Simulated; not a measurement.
Band-structure calculation, with input and output: Mg2Ni3Se5 (part 1 of 2)

System: Mg2Ni3Se5 (I4/mmm, 10 atoms in the cell).
Method: DFT LDA, scalar-relativistic, plane waves, PAW, no spin polarisation.

The structure was made by a generator, so it may or may not be a known phase. Figures and captions count atoms from 1; the log counts them from 0 in places.

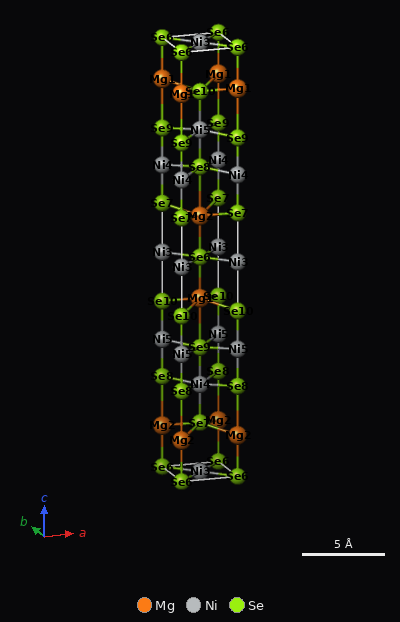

Fig. 1: The structure (ball-and-stick view of the cell 2 times as large as that of the calculation, set on its symmetry axes, seen slightly off an axis; atoms are numbered from 1 in the order of the input). An atom can appear more than once, as a periodic image.

## Results in brief

| quantity | value |
| --- | --- |
| outcome | converged |
| space group (tolerance 0.01 Å) | I4/mmm (139) |
| electrons treated | 154 |
| free energy | −48044.5188 eV |
| Fermi energy | 10.471 eV |
| gap on the k-point mesh | none (metallic) |
| pressure | −6.78 GPa |
| largest force (length of the vector) | 0.307 eV/Å |
| hardware | 4 threads of Intel Xeon @ 2.50GHz (Skylake/Cascade Lake), 128 GiB of memory available, shared host |
| wall time | 4.5 min (CPU time 18 min) |
| peak memory | 4.5 GiB |

## Notes

The run has no spin polarisation, so a magnetic state may lie lower. The cell is under a tension of 6.8 GPa at this level, so it is not at its equilibrium volume.

## Input
```yaml
crystal:
  lattice:
    - [-1.8164393383, 1.8164393383, 13.6374223622]
    - [1.8164393383, -1.8164393383, 13.6374223622]
    - [1.8164393383, 1.8164393383, -13.6374223622]
  atoms:
    - { symbol: Mg, position: [0.9040422065, 0.9040422065, 0.0] }
    - { symbol: Mg, position: [0.0959577935, 0.0959577935, 0.0] }
    - { symbol: Ni, position: [0.5, 0.5, 0.0] }
    - { symbol: Ni, position: [0.7031649854, 0.7031649854, 0.0] }
    - { symbol: Ni, position: [0.2968350146, 0.2968350146, 0.0] }
    - { symbol: Se, position: [0.0, 0.0, 0.0] }
    - { symbol: Se, position: [0.6141141472, 0.6141141472, 0.0] }
    - { symbol: Se, position: [0.2104969988, 0.2104969988, 0.0] }
    - { symbol: Se, position: [0.7895030012, 0.7895030012, 0.0] }
    - { symbol: Se, position: [0.3858858528, 0.3858858528, 0.0] }
basis:
  ecutwfc: 420
kpoints:
  mp_grid: { grid: [14, 14, 14] }
  band_path:
    path:
      - [[0.0, 0.0, 0.0], [0.0, 0.0, 0.5], [0.25, 0.25, 0.25], [0.0, 0.5, 0.0], [0.0, 0.0, 0.0], [0.5, 0.5, -0.5], [0.25443524, 0.74556476, -0.25443524]]
      - [[-0.25443524, 0.25443524, 0.25443524], [0.0, 0.0, 0.0]]
      - [[0.0, 0.0, 0.5], [-0.00887048, 0.00887048, 0.5]]
      - [[0.5, 0.5, -0.00887048], [0.5, 0.5, -0.5]]
    npoints: 14
hamiltonian:
  xc: lda
scf:
  occupations: { method: gaussian, width: 0.1 }
  n_extra_bands: 25
output:
  forces: true
  stress: true
  eigenvalues: true
  populations: true
  dos: { projected: true, de: 0.02, nscf_kmesh: { grid: [17, 17, 17] } }
  bader: true
  write_density: true
  write_potential: true
  elf: true
  volumetric_format: npy
```

Launch command:
```bash
dft run input.yaml --threads 4 --pin off --max-ram 8192MiB --backend cpu --events-out ev --progress --plain --runs-dir out
```

## Output
```
basis.fft_grid_basis auto: the FFT boxes are laid along the combinations [[1, -1, 0], [0, 1, 0], [1, 0, 1]] of the cell's own vectors, 5.138, 13.877 and 3.633 Å long. The dense box has 36×96×25 points. Along the cell's own vectors, as sized, it would have 96×96×96, 10.24 times as many. Of the 16 symmetry operations that the crystal satisfies within crystal.symmetry.tolerance (time reversal apart; of a slab, those that keep its plane) the dense box along the cell's own vectors carries 16, and the one as laid loses 14 of those. basis.fft_grid_basis: typed keeps the cell's own vectors: state it where this run's energies or levels are differenced outside the engine with another run's, or held beside a run that keeps those vectors. Those combinations have planes normal to reciprocal vector 3, as the cell's own vectors have. Each planar average written beside output.write_density, output.write_potential has a row for each plane of the box: 25. The volumetric files lie along those combinations, not along the cell's own vectors: a cube or XSF file states them, and fields.json those of NumPy files.
scf.n_extra_bands = 25 over 77 filled bands (N_el = 154.0): the run solves 102 bands
Engine: dft, x86_64-unknown-linux-gnu
Pseudopotentials: kind: paw
Pseudopotential: Mg, paw, valence charge 10, recommended cutoff 420 eV (normal), Mg.paw
Pseudopotential: Ni, paw, valence charge 18, recommended cutoff 420 eV (normal), Ni.paw
Pseudopotential: Se, paw, valence charge 16, recommended cutoff 420 eV (normal), Se.paw
Functional definition: SPW92
  exchange = slater_x
  correlation = pw_c
Crystal: 10 atoms, lattice volume = 179.984 Å³
Basis set: ecut = 420 eV, 3513 PW (Γ), FFT grids on a1−a2, a2, a1+a3
Bands: 102, of which v1, the nominal top of the filled ones, is band 77 counted from 1 (76 counted from 0)
Symmetry: 16 space group operations
Space group: I4/mmm (ITA 139), of the structure as read, at distance tolerance 5.6e-5 Å
k-points: 244 of 2744
Non-local potential: Mg, projectors of the file, l = 0: 3, l = 1: 2, l = 2: 1
Non-local potential: Ni, projectors of the file, l = 0: 3, l = 1: 2, l = 2: 3, l = 3: 1
Non-local potential: Se, projectors of the file, l = 0: 2, l = 1: 2, l = 2: 3, l = 3: 1
PAW form: soft (Blöchl's): semilocal exchange-correlation on the pseudo side does not see the compensation charge
PAW frozen core: Mg, regenerated for the run's functional, and the local potential with it (the file was generated under x = pbe(κ = 0.804, μ = 0.2195149727645171), c = pbe(β = 0.06672455060314922))
PAW frozen core: Ni, regenerated for the run's functional, and the local potential with it (the file was generated under x = pbe(κ = 0.804, μ = 0.2195149727645171), c = pbe(β = 0.06672455060314922))
PAW frozen core: Se, regenerated for the run's functional, and the local potential with it (the file was generated under x = pbe(κ = 0.804, μ = 0.2195149727645171), c = pbe(β = 0.06672455060314922))
PAW one-centre angular grid: Mg, 110 points (default); XC on 64 Gauss nodes
PAW one-centre angular grid: Ni, 590 points (default); XC on 64 Gauss nodes
PAW one-centre angular grid: Se, 590 points (default); XC on 64 Gauss nodes
Initial density: superposition of atomic densities (neutral atoms: chi_scale 0, normalization atom), corrected by the library's trained network
Initial wavefunctions: pseudopotential atomic-orbital guess
Functional: x = slater, c = lda
SCF iter   1: F=—  HF=-48044.548150 eV  |F-HF|=—  |Δ(HF+E_count)|=         —  Δρ=1.03e-2  dr2=9.98e-2  ethr=1.77e-3  ⟨swp⟩=5.1  Hψ=87827  notcnv=0  defer=2001
preconditioner: auto → Kerker (q_TF=auto, 2.658 Å⁻¹)  [metal: Δε(μ)=0.002 eV  Ē_g=10.501 eV  σ=0.100 eV  W_gap=0.01  n_scr=62 (ndim 8)  ℏωp=22.1 eV  f_vac=0.004  D(μ)=5.41/eV (n_scr^D=34)]
SCF iter   2: F=—  HF=-48044.524935 eV  |F-HF|=—  |Δ(HF+E_count)|=   2.32e-2  Δρ=3.69e-3  dr2=3.60e-2  ethr=6.48e-5  ⟨swp⟩=2.1  Hψ=43000  notcnv=0  defer=3134
SCF iter   3: F=—  HF=-48044.520759 eV  |F-HF|=—  |Δ(HF+E_count)|=   4.18e-3  Δρ=1.34e-3  dr2=1.43e-2  ethr=2.34e-5  ⟨swp⟩=1.0  Hψ=20511  notcnv=0  defer=3134
SCF iter   4: F=—  HF=-48044.519237 eV  |F-HF|=—  |Δ(HF+E_count)|=   1.52e-3  Δρ=6.07e-4  dr2=4.17e-3  ethr=9.29e-6  ⟨swp⟩=1.7  Hψ=21234  notcnv=0  defer=3134
SCF iter   5: F=—  HF=-48044.519006 eV  |F-HF|=—  |Δ(HF+E_count)|=   2.31e-4  Δρ=3.09e-4  dr2=8.65e-4  ethr=2.71e-6  ⟨swp⟩=1.0  Hψ=20515  notcnv=0  defer=3134
SCF iter   6: F=—  HF=-48044.518953 eV  |F-HF|=—  |Δ(HF+E_count)|=   5.33e-5  Δρ=1.98e-4  dr2=1.54e-4  ethr=5.62e-7  ⟨swp⟩=2.0  Hψ=21788  notcnv=0  defer=3134
SCF iter   7: F=—  HF=-48044.518943 eV  |F-HF|=—  |Δ(HF+E_count)|=   9.77e-6  Δρ=6.03e-5  dr2=1.91e-5  ethr=9.98e-8  ⟨swp⟩=2.0  Hψ=24163  notcnv=0  defer=3134
SCF iter   8: F=—  HF=-48044.518843 eV  |F-HF|=—  |Δ(HF+E_count)|=   1.00e-4  Δρ=1.86e-5  dr2=1.97e-6  ethr=1.24e-8  ⟨swp⟩=2.0  Hψ=36776  notcnv=0  defer=3134
SCF iter   9: F=—  HF=-48044.518842 eV  |F-HF|=—  |Δ(HF+E_count)|=   2.60e-7  Δρ=1.35e-5  dr2=7.12e-7  ethr=1.28e-9  ⟨swp⟩=2.1  Hψ=30924  notcnv=0  defer=3134
SCF iter  10: F=—  HF=-48044.518842 eV  |F-HF|=—  |Δ(HF+E_count)|=   1.38e-7  Δρ=5.02e-6  dr2=1.47e-7  ethr=4.62e-10  ⟨swp⟩=2.0  Hψ=32769  notcnv=0  defer=3134
SCF iter  11: F=-48044.518842 eV  HF=-48044.518842 eV  |F-HF|=7.83e-8  |Δ(HF+E_count)|=   2.29e-8  Δρ=5.08e-6  dr2=8.19e-8  ethr=6.49e-11  ⟨swp⟩=14.8  Hψ=199769  notcnv=0
SCF 1 converged in 11 iterations: F = -48044.518842 eV  dr2 = 8.19e-8
  greatest PAW one-centre occupation: 1.003 electrons in one spin orbital (limit 2), on the Ni atom at site 2 (counted from 0), in its partial waves of l = 1
```

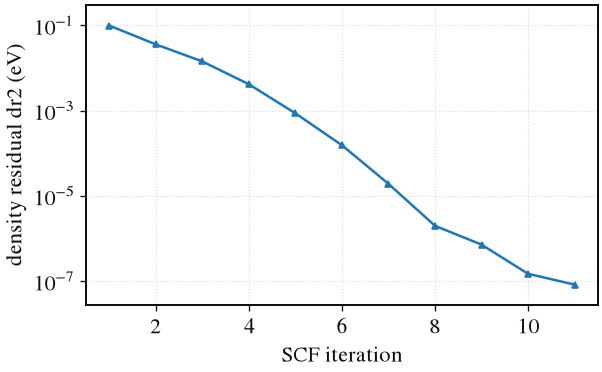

Fig. 2: Convergence of the self-consistent field: density residual dr2 against the SCF iteration. The residual falls at every step.

```
NSCF: frozen V_eff on 130 k-points
NSCF: frozen V_eff on 405 k-points
SCF converged after 11 iterations
Free energy (F): -48044.518842 eV
Harris-Foulkes:  -48044.518842 eV  (|F-HF|=7.83e-8)
Internal energy: -48044.491835 eV  (E = F + TS)
E sigma→0 (E₀):  -48044.505338 eV
Entropy (-TS):   -0.027008 eV (-2.701 meV/atom)
Fermi energy:    10.471062 eV
--- Per-component energies (eV) ---
  E_band       = -3597.317480
  E_kinetic    = 1602.724481
  E_local      = -28787.031668  (includes V_loc(G=0)·N_el)
  E_nonlocal   = -811.453174
  E_hartree    = 12949.502794
  E_xc         = -827.542550
  E_vxc        = -893.586860  (∫ρ·V_xc dr)
  E_paw        = -14388.714697  (= ΣΔE_a)
  E_vpaw       = -606.984053  (= ΣTr[D̂ρ^β])
  E_aug_tail   = -0.001579  (compensation charges beyond the density's cutoff)
  E_ewald      = -17794.665573
  E_core_change = 12.690131  (= ΣΔE_core)
  E_smearing   = -0.027008  (= −TS)
  E_closure    = 0.000000  (closes the sum)
  Σ components = -48044.518842   (vs F -48044.518842, Δ=0.00e0)
--- Forces (eV/Å), atoms counted from 1 ---
  atom   1  Mg    -0.00000000     0.00000000     0.01378559
  atom   2  Mg    -0.00000000     0.00000000    -0.01378559
  atom   3  Ni    -0.00000000     0.00000000     0.00000000
  atom   4  Ni    -0.00000000     0.00000000     0.08851306
  atom   5  Ni     0.00000000     0.00000000    -0.08851306
  atom   6  Se    -0.00000000     0.00000000     0.00000000
  atom   7  Se    -0.00000000     0.00000000     0.20547583
  atom   8  Se    -0.00000000    -0.00000000     0.30719611
  atom   9  Se    -0.00000000    -0.00000000    -0.30719611
  atom  10  Se    -0.00000000     0.00000000    -0.20547583
  max |Σ_I F_I| component: 1.39e-16 eV/Å
--- Stress (GPa, compression-positive) ---
       -6.853020      -0.000000      -0.000000
       -0.000000      -6.853020       0.000000
       -0.000000       0.000000      -6.640609
  P = ⅓ Tr σ = -6.7822 GPa (-67.822 kbar)
--- Band table (eV; the first three rows and the last of 244) ---
  k-point 0: bands = ["-91.6674", "-91.6673", "-90.8363", "-64.7900", "-64.7900", "-52.6434", "-52.6424", "-52.4419", "-52.4419", "-52.4415", "-52.4415", "-51.8325", "-51.8325", "-51.4229", "-37.7710", "-37.7696", "-37.7688", "-37.7680", "-37.7365", "-37.7365", "-37.7344", "-37.7344", "-37.7315", "-37.7306", "-37.4818", "-37.4786", "-37.4308", "-37.4308", "-37.4235", "-36.9951", "-36.9951", "-36.9755", "-36.9755", "-36.9755", "-36.9755", "-36.9396", "-36.9396", "-36.9319", "-36.9319", "-32.2398", "-32.2396", "-32.2070", "-32.2070", "-32.2070", "-32.2070", "-4.3170", "-3.4780", "-3.3470", "-2.7551", "-2.3697", "4.9874", "5.4007", "6.5673", "6.8677", "7.4598", "7.4598", "8.1927", "8.1927", "8.3840", "8.3934", "8.3934", "8.7052", "8.7729", "8.8452", "8.8452", "8.9042", "8.9740", "9.2574", "9.5381", "9.5534", "9.6130", "9.6130", "9.7018", "9.7018", "9.8863", "9.9991", "9.9991", "10.0840", "10.0840", "10.2735", "12.2740", "12.3145", "12.8248", "14.8638", "14.9112", "15.1290", "15.2398", "16.8882", "16.9042", "16.9337", "17.9608", "18.5768", "18.5768", "19.4947", "19.5226", "19.5226", "20.3725", "20.8912", "20.8912", "21.1374", "21.1959", "21.7695"]
  k-point 1: bands = ["-91.6674", "-91.6673", "-90.8363", "-64.7900", "-64.7900", "-52.6434", "-52.6424", "-52.4420", "-52.4419", "-52.4415", "-52.4415", "-51.8326", "-51.8326", "-51.4229", "-37.7710", "-37.7696", "-37.7687", "-37.7679", "-37.7366", "-37.7364", "-37.7345", "-37.7344", "-37.7314", "-37.7306", "-37.4818", "-37.4785", "-37.4308", "-37.4308", "-37.4235", "-36.9951", "-36.9951", "-36.9755", "-36.9755", "-36.9755", "-36.9755", "-36.9397", "-36.9397", "-36.9318", "-36.9318", "-32.2398", "-32.2396", "-32.2072", "-32.2072", "-32.2072", "-32.2071", "-4.2397", "-3.4158", "-3.2857", "-2.7133", "-2.3528", "5.0061", "5.4371", "6.5056", "6.5803", "7.1465", "7.3724", "7.8609", "7.9081", "8.1452", "8.1902", "8.2555", "8.3834", "8.6068", "8.6314", "8.7466", "8.9708", "9.3171", "9.3282", "9.4069", "9.5000", "9.5425", "9.5831", "9.6200", "9.6625", "9.9538", "9.9895", "10.0186", "10.0337", "10.4007", "10.8795", "12.7690", "12.8623", "13.4073", "15.2643", "15.3041", "15.3740", "15.4276", "16.6000", "16.6317", "17.1004", "17.9519", "18.1275", "18.6523", "19.1130", "19.4825", "19.9871", "20.0169", "20.0729", "20.0956", "20.6131", "20.8173", "21.3952"]
```
